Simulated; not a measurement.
## Molecular dynamics, with input and output: BHCl2O (part 1 of 2)

BHCl2O, computed with RKS PBE0/def2-SVP.

One setting was made poor on purpose. It belongs to a series of runs on one base structure; here: dynamics from the start. Figures and captions count atoms from 1; the log counts them from 0 in places.

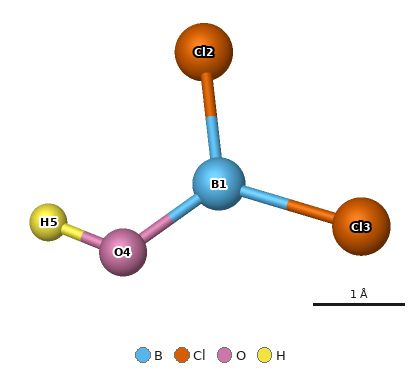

**Figure 1.** The starting structure (ball-and-stick view, seen at a tilt; atoms are numbered from 1 in the order of the input). Bond lengths as drawn: B–Cl 1.75 to 1.77 Å, B–O 1.34 Å and H–O 0.96 Å.

The input
```yaml
crystal:
  periodic: [false, false, false]
  atoms:
    - { symbol: B, position_ang: [0.036814, -0.106395, -0.052769] }
    - { symbol: Cl, position_ang: [-0.048466, -0.09145, 1.711695] }
    - { symbol: Cl, position_ang: [1.564851, 0.191236, -0.852404] }
    - { symbol: O, position_ang: [-1.048623, -0.343361, -0.7994] }
    - { symbol: H, position_ang: [-1.845676, -0.496731, -0.278623] }
basis:
  gaussian: { orbitals: def2-SVP }
hamiltonian:
  xc: pbe0
md:
  timestep: 2.5
  n_steps: 40
  ensemble: nve
  temperature: 100.0
  initial_velocities: maxwell_boltzmann
  seed: 563919
```

Run as:
```bash
dft run input.yaml --threads 1 --pin off --max-ram 2048MiB --backend cpu --events-out ev --progress --plain --runs-dir out
```

Output
```
Engine: dft, aarch64-unknown-linux-gnu
Functional definition: PBE0
  parameter a = 0.25
  parameter kappa = 0.804
  parameter beta = 0.06672455060314922
  exchange = (1 - a)*pbe_x(kappa = kappa, mu = beta*pi^2/3) + a*exact_x
  correlation = pbe_c(beta = beta)
704 factors; integrals over basis functions are off by at most 3.8e-4 eV
mean field evaluation 1: about -27764.5498 eV, gradient 4.2e1 eV
mean field evaluation 2: about -27759.2935 eV, gradient 6.8e1 eV
mean field evaluation 4: about -27767.5530 eV, gradient 9.8e-1 eV
mean field evaluation 8: about -27767.6013 eV, gradient 2.7e-2 eV
mean field -27767.60131109 eV, -1020.4405266263 hartree, gradient 7.3e-6 eV, S^2 0.000000; 0 other end points of the search recorded, 0 dependent functions left out
the calculation of the forces begins
reference -27767.60132928 eV, -1020.4405272947 hartree; 24, 24 occupied and 45, 45 virtual orbitals, 704 factors
md step     0: t =     0.00 fs  T =   100.0 K  F+E_penalty+E_count = -27767.60131109 eV  E_kin = 0.038778 eV  conserved = -27767.56253309 eV  (25 SCF iters)
these checks for a lower state are left out or cut short: starts, cluster_reference, orbital_swaps, neighbouring_geometries, increment
704 factors; integrals over basis functions are off by at most 3.9e-4 eV
mean field evaluation 16: about -27767.5356 eV, gradient 2.0e0 eV
mean field -27767.59148866 eV, -1020.4401656587 hartree, gradient 1.5e-5 eV, S^2 0.000000; 0 other end points of the search recorded, 0 dependent functions left out
[... from here on the field's lines of each further geometry are left out, up to the last ...]
md step     1: t =     2.50 fs  T =    77.1 K  F+E_penalty+E_count = -27767.59148866 eV  E_kin = 0.029912 eV  conserved = -27767.56157703 eV  (29 SCF iters)
md step     2: t =     5.00 fs  T =    39.6 K  F+E_penalty+E_count = -27767.57536494 eV  E_kin = 0.015369 eV  conserved = -27767.55999576 eV  (29 SCF iters)
md step     3: t =     7.50 fs  T =    35.7 K  F+E_penalty+E_count = -27767.57431059 eV  E_kin = 0.013826 eV  conserved = -27767.56048474 eV  (29 SCF iters)
md step     4: t =    10.00 fs  T =    55.1 K  F+E_penalty+E_count = -27767.58323808 eV  E_kin = 0.021378 eV  conserved = -27767.56186021 eV  (29 SCF iters)
md step     5: t =    12.50 fs  T =    55.0 K  F+E_penalty+E_count = -27767.58301790 eV  E_kin = 0.021342 eV  conserved = -27767.56167606 eV  (29 SCF iters)
md step     6: t =    15.00 fs  T =    34.5 K  F+E_penalty+E_count = -27767.57396870 eV  E_kin = 0.013360 eV  conserved = -27767.56060903 eV  (29 SCF iters)
md step     7: t =    17.50 fs  T =    27.7 K  F+E_penalty+E_count = -27767.57110413 eV  E_kin = 0.010754 eV  conserved = -27767.56035018 eV  (29 SCF iters)
md step     8: t =    20.00 fs  T =    47.3 K  F+E_penalty+E_count = -27767.57950728 eV  E_kin = 0.018331 eV  conserved = -27767.56117595 eV  (30 SCF iters)
md step     9: t =    22.50 fs  T =    63.9 K  F+E_penalty+E_count = -27767.58679258 eV  E_kin = 0.024777 eV  conserved = -27767.56201545 eV  (29 SCF iters)
md step    10: t =    25.00 fs  T =    47.8 K  F+E_penalty+E_count = -27767.58004290 eV  E_kin = 0.018523 eV  conserved = -27767.56151985 eV  (29 SCF iters)
md step    11: t =    27.50 fs  T =    18.9 K  F+E_penalty+E_count = -27767.56745970 eV  E_kin = 0.007315 eV  conserved = -27767.56014504 eV  (29 SCF iters)
md step    12: t =    30.00 fs  T =    24.2 K  F+E_penalty+E_count = -27767.56964401 eV  E_kin = 0.009386 eV  conserved = -27767.56025834 eV  (30 SCF iters)
md step    13: t =    32.50 fs  T =    59.4 K  F+E_penalty+E_count = -27767.58469867 eV  E_kin = 0.023052 eV  conserved = -27767.56164671 eV  (29 SCF iters)
md step    14: t =    35.00 fs  T =    76.3 K  F+E_penalty+E_count = -27767.59162053 eV  E_kin = 0.029603 eV  conserved = -27767.56201746 eV  (29 SCF iters)
md step    15: t =    37.50 fs  T =    60.3 K  F+E_penalty+E_count = -27767.58455809 eV  E_kin = 0.023380 eV  conserved = -27767.56117769 eV  (29 SCF iters)
md step    16: t =    40.00 fs  T =    41.4 K  F+E_penalty+E_count = -27767.57642395 eV  E_kin = 0.016068 eV  conserved = -27767.56035597 eV  (30 SCF iters)
md step    17: t =    42.50 fs  T =    46.5 K  F+E_penalty+E_count = -27767.57862615 eV  E_kin = 0.018043 eV  conserved = -27767.56058271 eV  (25 SCF iters)
md step    18: t =    45.00 fs  T =    64.5 K  F+E_penalty+E_count = -27767.58667448 eV  E_kin = 0.025028 eV  conserved = -27767.56164694 eV  (29 SCF iters)
md step    19: t =    47.50 fs  T =    63.2 K  F+E_penalty+E_count = -27767.58639391 eV  E_kin = 0.024502 eV  conserved = -27767.56189225 eV  (30 SCF iters)
md step    20: t =    50.00 fs  T =    40.5 K  F+E_penalty+E_count = -27767.57622944 eV  E_kin = 0.015688 eV  conserved = -27767.56054178 eV  (29 SCF iters)
md step    21: t =    52.50 fs  T =    37.2 K  F+E_penalty+E_count = -27767.57436645 eV  E_kin = 0.014409 eV  conserved = -27767.55995730 eV  (29 SCF iters)
md step    22: t =    55.00 fs  T =    67.8 K  F+E_penalty+E_count = -27767.58777874 eV  E_kin = 0.026303 eV  conserved = -27767.56147528 eV  (29 SCF iters)
md step    23: t =    57.50 fs  T =    88.0 K  F+E_penalty+E_count = -27767.59659552 eV  E_kin = 0.034121 eV  conserved = -27767.56247481 eV  (29 SCF iters)
md step    24: t =    60.00 fs  T =    64.7 K  F+E_penalty+E_count = -27767.58658946 eV  E_kin = 0.025107 eV  conserved = -27767.56148251 eV  (29 SCF iters)
md step    25: t =    62.50 fs  T =    25.9 K  F+E_penalty+E_count = -27767.57016944 eV  E_kin = 0.010024 eV  conserved = -27767.56014502 eV  (29 SCF iters)
md step    26: t =    65.00 fs  T =    16.7 K  F+E_penalty+E_count = -27767.56666843 eV  E_kin = 0.006492 eV  conserved = -27767.56017618 eV  (30 SCF iters)
md step    27: t =    67.50 fs  T =    40.2 K  F+E_penalty+E_count = -27767.57698680 eV  E_kin = 0.015590 eV  conserved = -27767.56139685 eV  (29 SCF iters)
md step    28: t =    70.00 fs  T =    55.7 K  F+E_penalty+E_count = -27767.58369275 eV  E_kin = 0.021597 eV  conserved = -27767.56209567 eV  (29 SCF iters)
md step    29: t =    72.50 fs  T =    39.4 K  F+E_penalty+E_count = -27767.57633114 eV  E_kin = 0.015288 eV  conserved = -27767.56104317 eV  (29 SCF iters)
md step    30: t =    75.00 fs  T =    25.9 K  F+E_penalty+E_count = -27767.57009222 eV  E_kin = 0.010041 eV  conserved = -27767.56005088 eV  (29 SCF iters)
md step    31: t =    77.50 fs  T =    47.7 K  F+E_penalty+E_count = -27767.57965703 eV  E_kin = 0.018515 eV  conserved = -27767.56114201 eV  (29 SCF iters)
md step    32: t =    80.00 fs  T =    72.1 K  F+E_penalty+E_count = -27767.59016474 eV  E_kin = 0.027962 eV  conserved = -27767.56220254 eV  (29 SCF iters)
md step    33: t =    82.50 fs  T =    60.5 K  F+E_penalty+E_count = -27767.58492675 eV  E_kin = 0.023454 eV  conserved = -27767.56147244 eV  (30 SCF iters)
md step    34: t =    85.00 fs  T =    34.5 K  F+E_penalty+E_count = -27767.57370333 eV  E_kin = 0.013375 eV  conserved = -27767.56032795 eV  (29 SCF iters)
md step    35: t =    87.50 fs  T =    36.2 K  F+E_penalty+E_count = -27767.57425868 eV  E_kin = 0.014028 eV  conserved = -27767.56023025 eV  (25 SCF iters)
md step    36: t =    90.00 fs  T =    67.8 K  F+E_penalty+E_count = -27767.58758682 eV  E_kin = 0.026285 eV  conserved = -27767.56130133 eV  (29 SCF iters)
md step    37: t =    92.50 fs  T =    88.9 K  F+E_penalty+E_count = -27767.59677622 eV  E_kin = 0.034486 eV  conserved = -27767.56229051 eV  (29 SCF iters)
md step    38: t =    95.00 fs  T =    70.0 K  F+E_penalty+E_count = -27767.58876128 eV  E_kin = 0.027160 eV  conserved = -27767.56160162 eV  (29 SCF iters)
md step    39: t =    97.50 fs  T =    38.6 K  F+E_penalty+E_count = -27767.57507019 eV  E_kin = 0.014958 eV  conserved = -27767.56011198 eV  (29 SCF iters)
the calculation of the forces begins
reference -27767.57553829 eV, -1020.4395794936 hartree; 24, 24 occupied and 45, 45 virtual orbitals, 704 factors
704 factors; integrals over basis functions are off by at most 3.8e-4 eV
mean field -27767.57551998 eV, -1020.4395788205 hartree, gradient 1.5e-5 eV, S^2 0.000000; 1 other end points of the search recorded, 0 dependent functions left out
the calculation of the forces begins
reference -27767.57553829 eV, -1020.4395794936 hartree; 24, 24 occupied and 45, 45 virtual orbitals, 704 factors
md step    40: t =   100.00 fs  T =    38.8 K  F+E_penalty+E_count = -27767.57551998 eV  E_kin = 0.015047 eV  conserved = -27767.56047337 eV  (26 SCF iters)
```

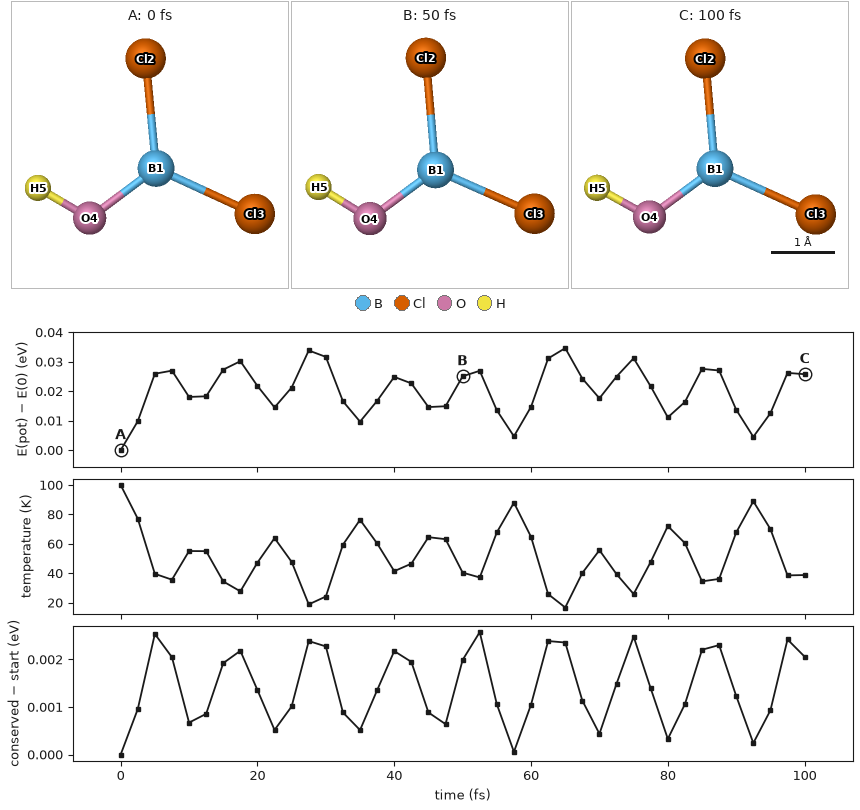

**Figure 2.** Frames of the molecular dynamics (ball-and-stick, seen on its broad side) above the curves, on which the letters mark them. The trajectory kept here has 41 frames over 100 fs. The temperature starts at 100 K, ranges from 17 to 100 K and averages 50 K over the second half. The potential energy ends 0.026 eV above its first value. The conserved quantity stays within 0.0026 eV. After an unweighted best fit of the last frame on the first, the root-mean-square displacement is 0.02 Å.

```
Total energy: -27767.57553829 eV, -1020.4395794936 hartree
Atom 0 at     0.017637    -0.103309    -0.054018 Å, force     1.335387     0.183536     0.385664 eV/Å
Atom 1 at    -0.055081    -0.093914     1.712163 Å, force     0.029651     0.050400    -0.002147 eV/Å
Atom 2 at     1.579109     0.193848    -0.861359 Å, force    -0.618336    -0.112358     0.271861 eV/Å
Atom 3 at    -1.051546    -0.348661    -0.779974 Å, force    -0.632419    -0.046915    -0.765665 eV/Å
Atom 4 at    -1.862426    -0.450893    -0.275061 Å, force    -0.114283    -0.074663     0.110287 eV/Å
Dipole moment:    -0.446674    -0.067042     0.095624 e Å
```

Trajectory as extended XYZ (Å, eV, eV/Å), 36 of the 41 frames kept, from step=0 to step=40
```
5
Properties=species:S:1:pos:R:3:forces:R:3 step=0 time_fs=0.0 energy=-27767.60131 temperature=100.0
B     0.0368   -0.1064   -0.0528   -0.0134  -0.0079   0.0086
Cl   -0.0485   -0.0914    1.7117   -0.0017   0.0013   0.0005
Cl    1.5649    0.1912   -0.8524   -0.0022   0.0009  -0.0059
O    -1.0486   -0.3434   -0.7994   -0.0003   0.0024  -0.0027
H    -1.8457   -0.4967   -0.2786    0.0176   0.0033  -0.0005
5
Properties=species:S:1:pos:R:3:forces:R:3 step=1 time_fs=2.5 energy=-27767.59149 temperature=77.1
B     0.0300   -0.1075   -0.0628    0.7479   0.1636   0.5348
Cl   -0.0488   -0.0915    1.7096   -0.0126  -0.0084  -0.0927
Cl    1.5654    0.1911   -0.8508   -0.0197   0.0041  -0.0331
O    -1.0459   -0.3414   -0.7939   -0.7334  -0.1850  -0.2420
H    -1.8216   -0.5100   -0.2412    0.0178   0.0258  -0.1671
5
Properties=species:S:1:pos:R:3:forces:R:3 step=2 time_fs=5.0 energy=-27767.57537 temperature=39.6
B     0.0274   -0.1078   -0.0698    1.1747   0.2649   0.8420
Cl   -0.0492   -0.0916    1.7073   -0.0135  -0.0153  -0.1383
Cl    1.5659    0.1910   -0.8492   -0.0048   0.0131  -0.0700
O    -1.0460   -0.3402   -0.7893   -0.8912  -0.2468  -0.5325
H    -1.7965   -0.5218   -0.2137   -0.2652  -0.0159  -0.1012
5
Properties=species:S:1:pos:R:3:forces:R:3 step=3 time_fs=7.5 energy=-27767.57431 temperature=35.7
B     0.0313   -0.1065   -0.0721    0.9561   0.2248   0.8016
Cl   -0.0495   -0.0916    1.7048    0.0050  -0.0154  -0.1093
Cl    1.5663    0.1909   -0.8478    0.0682   0.0328  -0.1262
O    -1.0494   -0.3398   -0.7867   -0.8917  -0.2774  -0.3185
H    -1.7872   -0.5345   -0.1923   -0.1375   0.0352  -0.2477
5
Properties=species:S:1:pos:R:3:forces:R:3 step=5 time_fs=12.5 energy=-27767.58302 temperature=55.0
B     0.0509   -0.1011   -0.0651   -0.6505  -0.1263   0.0729
Cl   -0.0502   -0.0919    1.6994    0.0726   0.0008   0.1166
Cl    1.5678    0.1910   -0.8457    0.2843   0.0828  -0.2543
O    -1.0641   -0.3419   -0.7841    0.4971   0.0125   0.1255
H    -1.7936   -0.5530   -0.1917   -0.2035   0.0301  -0.0607
5
Properties=species:S:1:pos:R:3:forces:R:3 step=6 time_fs=15.0 energy=-27767.57397 temperature=34.5
B     0.0577   -0.0990   -0.0599   -1.2407  -0.2666  -0.2360
Cl   -0.0504   -0.0920    1.6969    0.0992   0.0114   0.2645
Cl    1.5692    0.1912   -0.8453    0.3138   0.0908  -0.2784
O    -1.0701   -0.3432   -0.7824    0.7498   0.0596   0.3929
H    -1.8131   -0.5590   -0.2014    0.0778   0.1047  -0.1430
5
Properties=species:S:1:pos:R:3:forces:R:3 step=7 time_fs=17.5 energy=-27767.57110 temperature=27.7
B     0.0576   -0.0983   -0.0560   -1.3493  -0.3057  -0.4041
Cl   -0.0504   -0.0921    1.6948    0.1072   0.0191   0.3892
Cl    1.5711    0.1916   -0.8453    0.2244   0.0743  -0.2438
O    -1.0733   -0.3443   -0.7793    1.0118   0.1381   0.2340
H    -1.8280   -0.5588   -0.2196    0.0058   0.0742   0.0246
5
Properties=species:S:1:pos:R:3:forces:R:3 step=8 time_fs=20.0 energy=-27767.57951 temperature=47.3
B     0.0499   -0.0993   -0.0544   -0.9518  -0.2353  -0.3875
Cl   -0.0503   -0.0922    1.6934    0.0969   0.0231   0.4708
Cl    1.5734    0.1921   -0.8457    0.0297   0.0358  -0.1577
O    -1.0727   -0.3448   -0.7753    0.8046   0.1094  -0.0126
H    -1.8426   -0.5541   -0.2364    0.0207   0.0670   0.0870
5
Properties=species:S:1:pos:R:3:forces:R:3 step=9 time_fs=22.5 energy=-27767.58679 temperature=63.9
B     0.0370   -0.1017   -0.0549   -0.1588  -0.0762  -0.1776
Cl   -0.0499   -0.0922    1.6928    0.0722   0.0237   0.4984
Cl    1.5758    0.1926   -0.8464   -0.2136  -0.0138  -0.0486
O    -1.0690   -0.3449   -0.7713    0.1124  -0.0304  -0.2775
H    -1.8559   -0.5455   -0.2479    0.1879   0.0968   0.0054
```

The PBE0/def2-SVP dynamics run behind this (5 atoms in its input) needed 86 s of wall time on one thread of Arm Neoverse V1, with a peak memory of 0.12 GiB. The host was shared with other jobs. The program was a development build.
